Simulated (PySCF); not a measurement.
C3H4O2

```
atom    x (Å)    y (Å)    z (Å)
   O   2.1699  -0.7656  -0.4133
   C   1.1547  -0.5446   0.1872
   C   0.1301   0.4738  -0.2669
   C  -1.2877   0.0487   0.0238
   O  -1.6358  -0.3804   1.0921
   H   0.9026  -1.0787   1.1353
   H   0.2939   0.7296  -1.3229
   H   0.3164   1.3839   0.3348
   H  -2.0163   0.1475  -0.8190
```

Geometry: PBE0-D3(BJ)/ma-def2-SVP.

The calculation used DFT single point, gas phase, functional PBE0 in PySCF 2.14.0, density-fitted response routines.

Q: What can the converged electron density and electron localisation function tell about the bonding?

A: C–O (1.20 Å): ρ at the midpoint is about 3.4 e/Å³; the ELF peaks at about 0.85 between the atoms; a multiple bond.
C–C (1.51 Å): ρ at the midpoint is about 1.8 e/Å³; the ELF peaks at about 0.95 between the atoms: localised, covalent bonding.
C–H (1.10 Å): ρ is about 2 e/Å³ halfway; the ELF climbs to about 1 towards the hydrogen, as it does in any bond to H (an ordinary covalent bond to hydrogen).

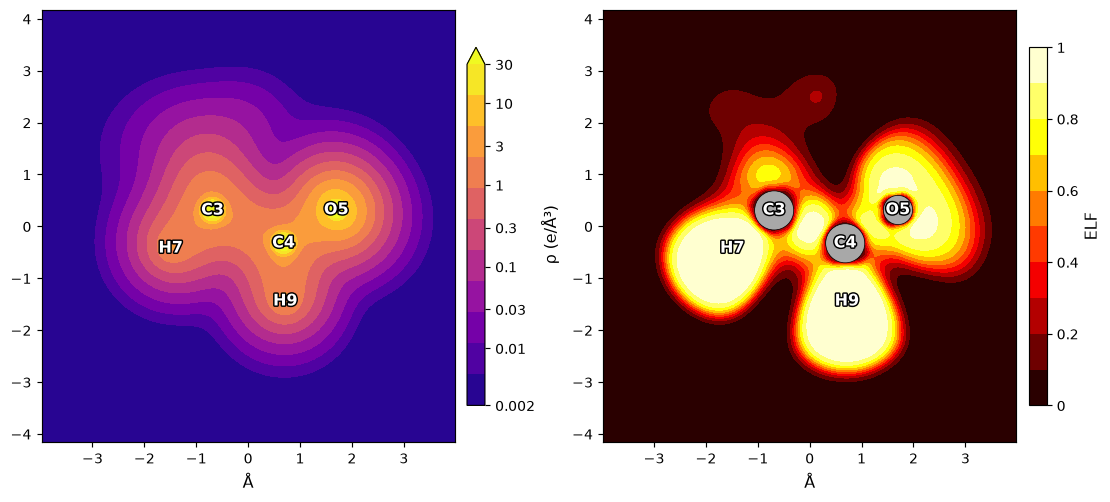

Computed electron density and electron localisation function on the plane of atoms C3, C4 and H9, in this order. Grey discs cover the atomic cores in the ELF map. 

The PySCF run behind this (9 atoms in its input) took 9.4 s (wall time) on one thread of Arm Neoverse V1, with a peak memory of 0.62 GiB. The host was shared with other jobs, which can slow a run.
